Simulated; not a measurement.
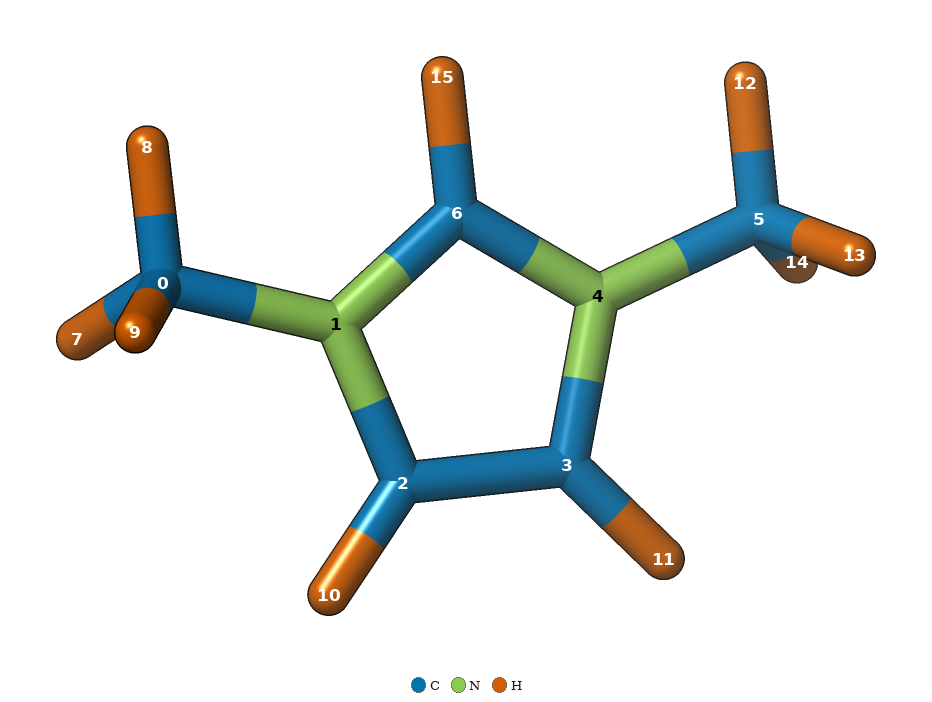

The structure as it stands in the input. Atoms are numbered from 0, in the order of the input.

The calculation was set up as follows.

```yaml
crystal:
  periodic: [false, false, false]
  atoms:
    - {symbol: C, position_ang: [1.445364, -0.842567, 1.857874]}
    - {symbol: N, position_ang: [0.679132, -0.511333, 0.666080]}
    - {symbol: C, position_ang: [0.702714, -1.202323, -0.517885]}
    - {symbol: C, position_ang: [-0.146727, -0.570143, -1.364189]}
    - {symbol: N, position_ang: [-0.674340, 0.495958, -0.682389]}
    - {symbol: C, position_ang: [-1.636080, 1.450754, -1.212134]}
    - {symbol: C, position_ang: [-0.160020, 0.510042, 0.541602]}
    - {symbol: H, position_ang: [1.171775, -1.839204, 2.201902]}
    - {symbol: H, position_ang: [1.221378, -0.117762, 2.637286]}
    - {symbol: H, position_ang: [2.509610, -0.808904, 1.628198]}
    - {symbol: H, position_ang: [1.314797, -2.077201, -0.659792]}
    - {symbol: H, position_ang: [-0.415685, -0.789314, -2.383908]}
    - {symbol: H, position_ang: [-1.870433, 2.183147, -0.442934]}
    - {symbol: H, position_ang: [-1.208258, 1.958192, -2.075837]}
    - {symbol: H, position_ang: [-2.546520, 0.928108, -1.502711]}
    - {symbol: H, position_ang: [-0.386697, 1.232570, 1.308829]}
basis:
  gaussian: {orbitals: def2-SVP}
total_charge: 1
hamiltonian: {xc: {name: revPBE}, dispersion: d3bjatm}
md: {timestep: 0.5 fs, n_steps: 50, ensemble: nvt_langevin, temperature: 1500, initial_velocities: maxwell_boltzmann, friction: 0.01, seed: 494}
```

Command:

```sh
dft run in.yaml --threads 4 --pin off --events-out ev --progress --plain --max-ram 11315MiB
```

What the program printed (its end):

```
mean field -8294.97519429 eV, -304.8347158540 hartree, gradient 1.1e-5 eV, S^2 0.000000; 0 other end points of the search recorded, 0 dependent functions left out
the calculation of the forces begins
reference -8294.97524697 eV, -304.8347177901 hartree; 26, 26 occupied and 117, 117 virtual orbitals, 1656 factors
1656 factors; their error is unknown
mean field -8294.97519429 eV, -304.8347158540 hartree, gradient 1.2e-5 eV, S^2 0.000000; 1 other end points of the search recorded, 0 dependent functions left out
the calculation of the forces begins
reference -8294.97524697 eV, -304.8347177901 hartree; 26, 26 occupied and 117, 117 virtual orbitals, 1656 factors
md step    50: t =    25.00 fs  T =   613.3 K  F+E_penalty+E_count = -8295.88257103 eV  E_kin = 1.268345 eV  (54 SCF iters, 3 dispersion substeps)
Total energy: -8295.88262371 eV, -304.8680632702 hartree
Atom 0 at     1.533470    -0.966142     1.904089 Å, force    -5.982530    -4.150166    -1.452228 eV/Å
Atom 1 at     0.687665    -0.455203     0.791577 Å, force     0.380944    -3.550399    -3.640282 eV/Å
Atom 2 at     0.720033    -1.193751    -0.434702 Å, force    -0.160737    -0.280786    -0.778641 eV/Å
Atom 3 at    -0.117313    -0.656494    -1.419316 Å, force    -0.102462     1.189744     0.962949 eV/Å
Atom 4 at    -0.587132     0.501308    -0.804217 Å, force    -1.966084     1.316053     2.391142 eV/Å
Atom 5 at    -1.634998     1.592514    -1.206006 Å, force    -0.570796    -0.815492    -1.680847 eV/Å
Atom 6 at    -0.188212     0.485483     0.537036 Å, force    -1.198645     5.191192     1.153175 eV/Å
Atom 7 at     1.288230    -2.067017     2.235163 Å, force    -0.092154     1.853246    -0.660436 eV/Å
Atom 8 at     1.320684    -0.298477     2.587433 Å, force    -0.595895     3.564260     4.965360 eV/Å
Atom 9 at     2.451332    -0.946023     1.593003 Å, force     6.318780     0.334470    -1.964902 eV/Å
Atom 10 at     1.399835    -2.012890    -0.525687 Å, force     0.480531    -0.963761    -0.030476 eV/Å
Atom 11 at    -0.570238    -0.833086    -2.427690 Å, force     1.025578    -0.554073     0.532935 eV/Å
Atom 12 at    -1.690672     2.263796    -0.331150 Å, force    -0.510609    -0.308020     0.181800 eV/Å
Atom 13 at    -1.188934     2.298012    -1.998758 Å, force    -0.369104    -1.218659     0.465584 eV/Å
Atom 14 at    -2.756433     1.168177    -1.603680 Å, force     3.095974     0.827937     1.257928 eV/Å
Atom 15 at    -0.378451     1.440788     1.271653 Å, force     0.247208    -2.435547    -1.703061 eV/Å
Dipole moment:    -0.029340     0.112095     0.128906 e Å
```

The calculation finished and met its thresholds.

The calculation behind this (16 atoms in its input) took 90 s on 4 threads of Intel Xeon Platinum 8259CL. The host was shared, so the time is rough. The program was a development build.
